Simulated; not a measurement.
Run report: Si4N, single-point calculation

Si4N (slab, 10 atoms in the cell), computed with DFT PBE+D3(BJ), scalar-relativistic, plane waves, PAW, PAW set soft_1, no spin polarisation.

Figures and captions count atoms from 1; the log counts them from 0 in places.

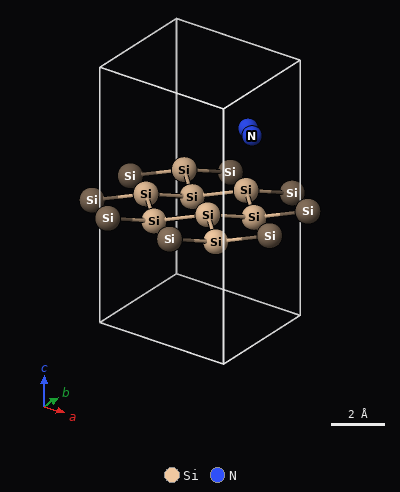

Fig. 1: The structure (ball-and-stick view of the cell of the calculation, with the vacuum cut short, seen slightly off an axis; neighbours outside the cell are drawn fainter). An atom can appear more than once, as a periodic image. Near neighbours in the periodic cell (some may lie outside the picture): Si has 3 Si at 2.27 Å; N has 1 N at 1.10 Å.

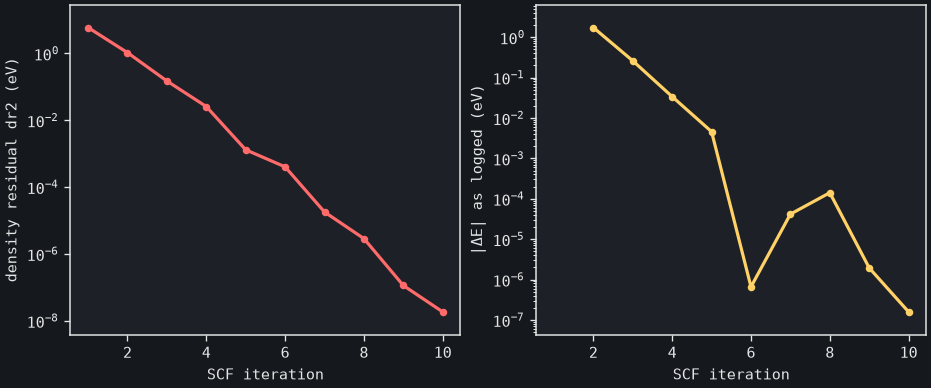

Fig. 2: Convergence of the self-consistent field: density residual dr2 and size of the energy change against the SCF iteration. The residual falls at every step.

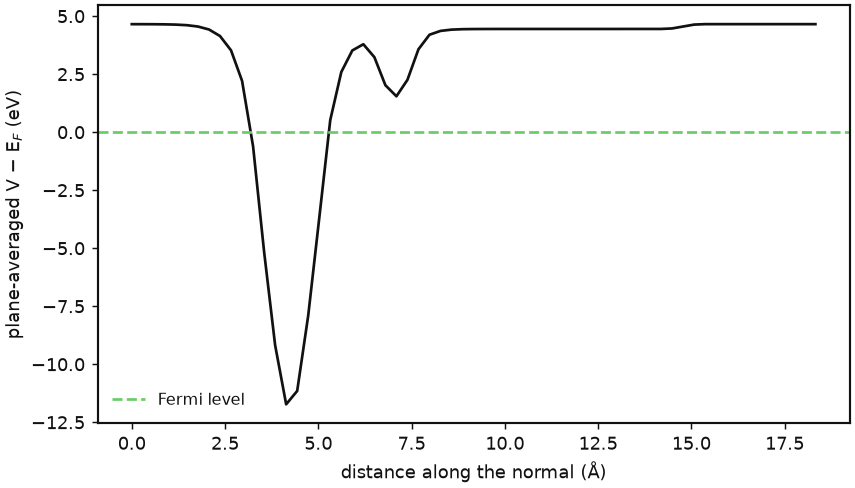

Fig. 3: Plane average of the electrostatic potential energy of an electron across the cell, from the Fermi level. The vacuum level lies 4.45 eV above the Fermi level on the upper side and 4.65 eV on the lower.

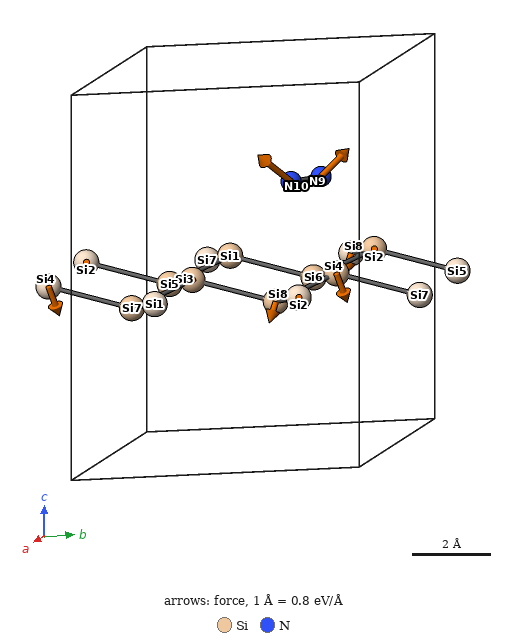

Fig. 4: Forces on the atoms as orange arrows (ball-and-stick view of the cell of the calculation, with the vacuum cut short, seen slightly off an axis; neighbours outside the cell are drawn fainter; atoms are numbered from 1 in the order of the input); the smallest are left out. The largest act on N10 (1.20 eV/Å); N9 (0.97 eV/Å); Si4 (0.74 eV/Å); Si8 (0.49 eV/Å). The geometry is not a stationary point of this energy.

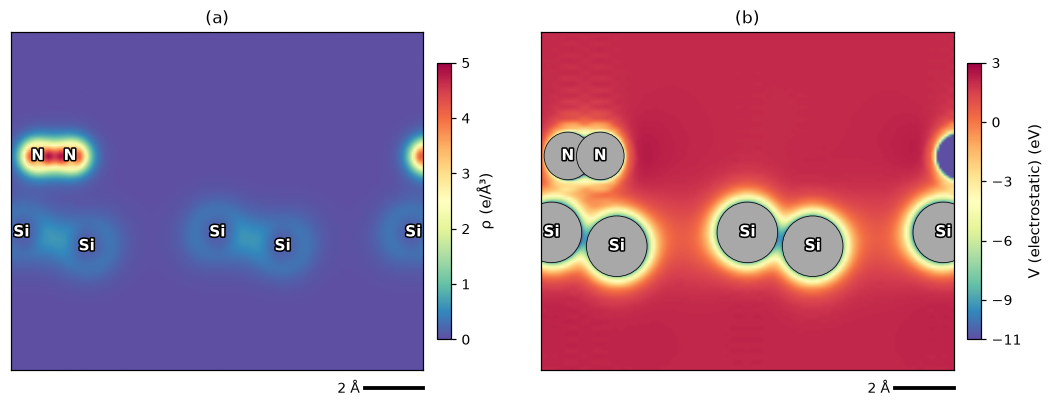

Fig. 5: (a) valence pseudo-density; (b) electrostatic potential (local pseudopotential plus Hartree) felt by an electron on the (110) plane of the calculation cell, a cut from vacuum to vacuum. Grey discs, where drawn, cover atomic cores. Atoms in the plane: Si and N. N–N (1.10 Å): ρ is about 4.6 e/Å³ halfway. Si–Si (2.27 Å): the density is about 0.62 e/Å³ at the midpoint, a local maximum along the line. The density dies away to nearly zero in the vacuum. Core electrons are frozen (PAW), so the fields are smoothed inside the atomic spheres.

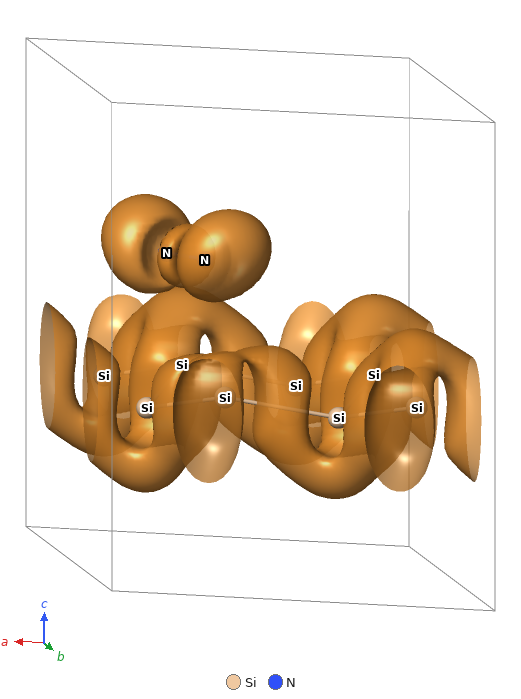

Fig. 6: Isosurface of the electron localisation function at 0.75 (orange), seen at an oblique angle. Only the valence region is drawn (cores and ρ < 0.01 e/Å³ removed). Sticks mark near contacts. Along the contacts the grid gives the following. N–N (1.10 Å): the ELF peaks at about 0.85 between the atoms (inside overlapping PAW spheres, so only a guide) (a multiple bond by its length, whose ELF region spreads away from the axis). Si–Si (2.27 Å): the ELF peaks at about 0.95 between the atoms (a shared electron pair).

The input and output of the run follow.

### Input file
```yaml
crystal:
  lattice:
    - [7.6950509495, 0.0, 0.0]
    - [-3.8475254748, 6.6641096057, 0.0]
    - [0.0, 0.0, 18.4707979143]
  atoms:
    - { symbol: Si, position: [0.1666666667, 0.3333333333, 0.2420468209] }
    - { symbol: Si, position: [0.1666666667, 0.8333333333, 0.2420468209] }
    - { symbol: Si, position: [0.6666666667, 0.3333333333, 0.2420468209] }
    - { symbol: Si, position: [0.6666666667, 0.8333333333, 0.2420468209] }
    - { symbol: Si, position: [0.3333333333, 0.1666666667, 0.2165580512] }
    - { symbol: Si, position: [0.3333333333, 0.6666666667, 0.2165580512] }
    - { symbol: Si, position: [0.8333333333, 0.1666666667, 0.2165580512] }
    - { symbol: Si, position: [0.8333333333, 0.6666666667, 0.2165580512] }
    - { symbol: "N", position: [0.7087341721, 0.7912658279, 0.3828095541] }
    - { symbol: "N", position: [0.7912658279, 0.7087341721, 0.3828095541] }
basis:
  ecutwfc: 420
kpoints:
  mp_grid: { grid: [6, 6, 1] }
hamiltonian:
  xc: pbe
  pseudopotentials: { kind: paw, paw: { folder: soft_1 } }
  dispersion: d3bj
scf:
  occupations: { method: gaussian, width: 0.1 }
output:
  forces: true
  eigenvalues: true
  write_density: true
  write_potential: true
  elf: true
  volumetric_format: npy
efield:
  axis: 3
  dipole_correction: true
  ramp_width: 0.04
```

Run as:
```bash
dft run input.yaml --threads 1 --pin off --max-ram 3072MiB --backend cpu --events-out ev --progress --plain --runs-dir out
```

### What the program printed
```
Engine: dft, aarch64-unknown-linux-gnu
Pseudopotentials: kind: paw
Pseudopotential: Si, paw, valence charge 4, recommended cutoff 420 eV (normal), [file]
Pseudopotential: N, paw, valence charge 5, recommended cutoff 420 eV (normal), [file]
Functional definition: PBE
  parameter kappa = 0.804
  parameter beta = 0.06672455060314922
  exchange = pbe_x(kappa = kappa, mu = beta*pi^2/3)
  correlation = pbe_c(beta = beta)
Crystal: 10 atoms, lattice volume = 947.195 Å³
Basis set: ecut = 420 eV, 18439 PW (Γ), exchange–correlation on 108×108×250 points (8 copies of the dense FFT grid, shifted against one another)
Bands: 31, of which v1, the nominal top of the filled ones, is band 21 counted from 1 (20 counted from 0)
Symmetry: 2 space group operations
Space group: Cm (ITA 8), of the structure as read, at distance tolerance 9.8e-5 Å
k-points: 13 of 36 (time reversal used)
Non-local potential: Si, projectors of the file, l = 0: 2, l = 1: 2, l = 2: 1
Non-local potential: N, projectors of the file, l = 0: 2, l = 1: 2, l = 2: 1
PAW form: soft (Blöchl's): semilocal exchange-correlation on the pseudo side does not see the compensation charge
PAW one-centre angular grid: Si, 110 points (default); XC on 64 Gauss nodes
PAW one-centre angular grid: N, 110 points (default); XC on 64 Gauss nodes
Initial density: superposition of atomic densities (neutral atoms: chi_scale 0, normalization atom)
Initial wavefunctions: pseudopotential atomic-orbital guess
Functional: x = pbe(κ = 0.804, μ = 0.2195149727645171), c = pbe(β = 0.06672455060314922)
SCF iter   1: F=—  HF=-5852.667950 eV  |F-HF|=—  |Δ(HF+E_count)|=         —  Δρ=2.78e-2  dr2=5.92e0  ethr=3.10e-3  p=0.000 e·Å  D=1.21e-7 V/Å  ΔV_dip=-0.00 eV  dr2_dipole=3.99e-5  V_vac-E_F(+/−)=5.87/5.87 eV  ⟨swp⟩=14.8  Hψ=3220  notcnv=0
efield: sawtooth ramp at fractional position 0.7797 (placed from the atoms, in the widest stretch of the axis that holds none; the zero of the levels goes with the place), width 0.0400; the density the first Hamiltonian is built on has a dipole p = 0.000 e·Å; the dipole correction subtracts the counter field D = 1.21e-7 V/Å, which shifts the + side's vacuum level by -0.00 eV against the − side's; the planar-averaged density in the ramp window peaks in size at 5.9e-7 e/Å³
preconditioner: auto → Resta (q_TF=auto, 1.623 Å⁻¹)  ε∞=1.9  [insulator: Δε(μ)=0.178 eV  Ē_g=7.842 eV  σ=0.100 eV  W_gap=0.79  n_scr=50 (ndim 8)  ℏωp=7.6 eV  f_vac=0.655  D(μ)=0.57/eV (n_scr^D=0)  ε∞_Penn≈1.9  vacuum switching on, ρ_ref=4.5e-3 e/Å³]
SCF iter   2: F=—  HF=-5850.936608 eV  |F-HF|=—  |Δ(HF+E_count)|=    1.73e0  Δρ=1.22e-2  dr2=1.05e0  ethr=3.10e-3  p=0.007 e·Å  D=1.41e-3 V/Å  ΔV_dip=-0.03 eV  dr2_dipole=2.70e-3  V_vac-E_F(+/−)=5.18/5.21 eV  ⟨swp⟩=2.7  Hψ=888  notcnv=0  defer=54
preconditioner: auto → LDOS  [insulator: Δε(μ)=0.155 eV  Ē_g=7.702 eV  σ=0.100 eV  W_gap=0.73  n_scr=50 (ndim 8)  ℏωp=7.6 eV  f_vac=0.663  D(μ)=0.69/eV (n_scr^D=2)  ε∞_Penn≈2.0  β→1.0]
SCF iter   3: F=—  HF=-5850.676803 eV  |F-HF|=—  |Δ(HF+E_count)|=   2.60e-1  Δρ=3.18e-3  dr2=1.49e-1  ethr=2.49e-3  p=0.088 e·Å  D=1.69e-2 V/Å  ΔV_dip=-0.31 eV  dr2_dipole=6.87e-3  V_vac-E_F(+/−)=4.40/4.71 eV  ⟨swp⟩=4.8  Hψ=975  notcnv=0  defer=33
SCF iter   4: F=—  HF=-5850.643089 eV  |F-HF|=—  |Δ(HF+E_count)|=   3.37e-2  Δρ=1.15e-3  dr2=2.56e-2  ethr=3.55e-4  p=0.035 e·Å  D=6.77e-3 V/Å  ΔV_dip=-0.13 eV  dr2_dipole=1.98e-3  V_vac-E_F(+/−)=4.50/4.63 eV  ⟨swp⟩=2.8  Hψ=880  notcnv=0  defer=42
SCF iter   5: F=—  HF=-5850.638510 eV  |F-HF|=—  |Δ(HF+E_count)|=   4.58e-3  Δρ=3.38e-4  dr2=1.30e-3  ethr=6.08e-5  p=0.058 e·Å  D=1.11e-2 V/Å  ΔV_dip=-0.20 eV  dr2_dipole=2.50e-6  V_vac-E_F(+/−)=4.46/4.66 eV  ⟨swp⟩=2.0  Hψ=626  notcnv=0  defer=42
SCF iter   6: F=—  HF=-5850.638509 eV  |F-HF|=—  |Δ(HF+E_count)|=   6.60e-7  Δρ=1.67e-4  dr2=4.01e-4  ethr=3.09e-6  p=0.061 e·Å  D=1.16e-2 V/Å  ΔV_dip=-0.21 eV  dr2_dipole=1.54e-5  V_vac-E_F(+/−)=4.45/4.66 eV  ⟨swp⟩=2.0  Hψ=634  notcnv=0  defer=42
SCF iter   7: F=—  HF=-5850.638468 eV  |F-HF|=—  |Δ(HF+E_count)|=   4.16e-5  Δρ=3.59e-5  dr2=1.79e-5  ethr=9.55e-7  p=0.059 e·Å  D=1.13e-2 V/Å  ΔV_dip=-0.21 eV  dr2_dipole=9.04e-8  V_vac-E_F(+/−)=4.45/4.66 eV  ⟨swp⟩=2.5  Hψ=595  notcnv=0  defer=42
SCF iter   8: F=—  HF=-5850.638326 eV  |F-HF|=—  |Δ(HF+E_count)|=   1.41e-4  Δρ=1.29e-5  dr2=2.86e-6  ethr=4.25e-8  p=0.059 e·Å  D=1.13e-2 V/Å  ΔV_dip=-0.21 eV  dr2_dipole=1.33e-7  V_vac-E_F(+/−)=4.45/4.66 eV  ⟨swp⟩=2.7  Hψ=651  notcnv=0  defer=42
SCF iter   9: F=—  HF=-5850.638328 eV  |F-HF|=—  |Δ(HF+E_count)|=   1.94e-6  Δρ=2.87e-6  dr2=1.13e-7  ethr=6.82e-9  p=0.059 e·Å  D=1.12e-2 V/Å  ΔV_dip=-0.21 eV  dr2_dipole=3.41e-9  V_vac-E_F(+/−)=4.45/4.65 eV  ⟨swp⟩=2.1  Hψ=527  notcnv=0  defer=42
SCF iter  10: F=-5850.638328 eV  HF=-5850.638328 eV  |F-HF|=1.10e-8  |Δ(HF+E_count)|=   1.58e-7  Δρ=9.46e-7  dr2=1.83e-8  ethr=2.38e-10  p=0.059 e·Å  D=1.12e-2 V/Å  ΔV_dip=-0.21 eV  dr2_dipole=5.94e-10  V_vac-E_F(+/−)=4.45/4.65 eV  ⟨swp⟩=25.0  Hψ=4212  notcnv=0
SCF 1 converged in 10 iterations: F = -5850.638328 eV  dr2 = 1.83e-8
  greatest PAW one-centre occupation: 0.860 electrons in one spin orbital (limit 2), on the N atom at site 9 (counted from 0), in its partial waves of l = 0
WARN: The output density's exchange-correlation potential varies sharply where the density is thin. Do not read a vacuum level from v_tot or v_xc, or from such a field of the output density. On a cell that repeats whose density bears no net charge and no dipole along the vacuum's axis use v_es (v_loc + v_h of the components); under efield.dipole_correction with no amplitude use v_es + v_field, which holds any external_charges[].barrier, or the levels of the report's work_function block, which leave it out; under a non-zero efield.amplitude the vacuum is tilted and has no level; on a cell that repeats and bears such a dipole with no correction it is tilted too, and efield.dipole_correction with no amplitude gives each side of its ramp a level where efield: is served; in a cell that repeats whose density bears a net charge (total_charge, or a fill off its count) it is curved and has none; of a slab under crystal.periodic whose density bears no net charge use v_es, which has a level on each side, short of where the two are joined; of another it falls or rises all the way out and has none; of a slab beside external_charges read slab_vacuum_level instead, which it has where they leave it neutral. The grid or the basis barely resolves most such structure, and the values can differ between equally converged runs; as a rule a tighter scf.convergence.dr2_threshold does not remove it. Where the density itself ripples (under the LDA too) a higher basis.ecutwfc lessens it. The files hold the spikes' plane waves up to the density's cutoff. Files: v_tot_of_output_density and the like, and their columns of v_z.tsv (output.write_potential); v_xc_of_output_density and the like, and their columns of v_comp_z.tsv (output.write_potential_components). Measured: with its Gaussian average of σ = 0.25 Å subtracted twice, the exchange-correlation potential is over 0.1 eV at 201 of the grid points where the equally averaged density (valence and model cores) is under 1e-3 e/Å³, and 0.293 eV at the most among them, at an averaged density of 9.5e-4 e/Å³. The input density's (outcome.potential() and, of a run that writes arrays, v_tot and v_xc) is over 0.1 eV, so measured, at 212 points of its own thin density, 0.292 eV at the most. See output.write_potential in the manual, Limitations
SCF converged after 10 iterations
Free energy (F): -5850.638328 eV
Harris-Foulkes:  -5850.638328 eV  (|F-HF|=1.10e-8)
Internal energy: -5850.635271 eV  (E = F + TS)
E sigma→0 (E₀):  -5850.636799 eV
Entropy (-TS):   -0.003058 eV (-0.306 meV/atom)
Fermi energy:    -2.468729 eV
Dipole field:    D = 0.011223 V/Å  (p = 0.058746 e·Å, saw-weighted, corrected)
Work function:   Φ+ = 4.4473 eV   Φ− = 4.6546 eV
Levels:          The Fermi level and band energies are counted from a zero that moves with the ramp; work functions are not
--- Per-component energies (eV) ---
  E_band       = -368.755763
  E_kinetic    = 562.150092
  E_local      = -6827.007587  (includes V_loc(G=0)·N_el)
  E_nonlocal   = 258.761483
  E_hartree    = 3102.916820
  E_xc         = -558.678202
  E_vxc        = -515.799995  (∫ρ·V_xc dr)
  E_paw        = -4348.080706  (= ΣΔE_a)
  E_vpaw       = -52.991097  (= ΣTr[D̂ρ^β])
  E_aug_tail   = 0.001958  (compensation charges beyond the density's cutoff)
  E_efield     = 0.000330  (sawtooth field / dipole correction)
  E_vefield    = 0.295211  (∫n·V_field dr)
  E_ewald      = 1961.021606
  E_disp       = -1.721064  (pairwise vdW)
  E_smearing   = -0.003058  (= −TS)
  E_closure    = 0.000000  (closes the sum)
  Σ components = -5850.638328   (vs F -5850.638328, Δ=0.00e0)
--- Forces (eV/Å), atoms counted from 1 ---
  atom   1  Si    -0.00797324     0.00460335     0.03679349
  atom   2  Si    -0.09056249    -0.00422100    -0.01335527
  atom   3  Si    -0.04162576     0.08053992    -0.01335527
  atom   4  Si    -0.28563407     0.16491091    -0.66643494
  atom   5  Si     0.00640220    -0.00369631     0.01061917
  atom   6  Si     0.07024039    -0.00800186    -0.04411850
  atom   7  Si     0.04205001    -0.05682903    -0.04411850
  atom   8  Si     0.17425935    -0.10060868    -0.44228790
  atom   9  N     -0.72527879     0.41873990     0.49520595
  atom  10  N      0.85810942    -0.49542971     0.68105918
  max |Σ_I F_I| component: 1.30e-5 eV/Å
--- Band table (eV; the first three rows and the last of 13) ---
  k-point 0: bands = ["-26.3189", "-13.6206", "-11.8287", "-11.4588", "-11.3332", "-11.2368", "-10.0717", "-9.8627", "-9.6468", "-9.5520", "-9.4451", "-8.4396", "-5.4954", "-5.0867", "-5.0812", "-5.0714", "-3.6802", "-3.6745", "-3.5239", "-3.5149", "-3.3013", "-1.9898", "-1.8393", "-1.7808", "-1.3483", "-1.3328", "-1.3201", "-0.5669", "-0.1186", "0.1187", "0.4891"]
  k-point 1: bands = ["-26.3189", "-13.5396", "-11.8792", "-11.7184", "-11.4390", "-11.2784", "-10.0475", "-9.7906", "-9.4787", "-9.3602", "-9.1126", "-8.4360", "-5.4658", "-5.4442", "-5.4343", "-5.0162", "-4.2806", "-3.8269", "-3.7639", "-3.5398", "-3.3850", "-1.8386", "-1.6705", "-1.5631", "-1.1758", "-0.7991", "-0.7635", "-0.2587", "-0.1141", "0.1937", "0.5474"]
  k-point 2: bands = ["-26.3189", "-13.2988", "-12.3781", "-11.8286", "-11.5315", "-11.3478", "-9.9952", "-9.7627", "-9.1840", "-9.0986", "-8.4387", "-8.0959", "-6.0869", "-6.0799", "-5.7056", "-5.0359", "-4.8252", "-4.2810", "-4.1598", "-3.5959", "-3.4541", "-1.6095", "-1.4203", "-1.1807", "-0.6447", "-0.3527", "-0.1155", "0.1327", "0.5037", "0.5241", "0.7515"]
  k-point 12: bands = ["-26.3189", "-12.9352", "-12.8770", "-11.7342", "-11.5799", "-11.5171", "-9.8685", "-9.7471", "-9.0185", "-9.0002", "-8.4341", "-6.9150", "-6.8888", "-6.3938", "-6.3888", "-4.8772", "-4.7015", "-4.5324", "-4.5088", "-3.5968", "-3.3733", "-1.5879", "-1.4348", "-0.7615", "-0.7219", "-0.2927", "0.0101", "0.1874", "0.8807", "1.9020", "1.9227"]
```

### Summary

- outcome: converged
- electrons treated: 42
- free energy: −5850.6383 eV
- work function, top face: 4.45 eV
- work function, bottom face: 4.65 eV
- Fermi energy: −2.469 eV
- gap on the k-point mesh: 0.17 eV
- work function (upper face): 4.45 eV
- largest force (length of the vector): 1.202 eV/Å
- hardware: 1 thread of Arm Neoverse V1, 24 GiB of memory available, shared host
- wall time: 54 s
- peak memory: 0.85 GiB

The program warns: the exchange-correlation potential is rough where the density is thin.
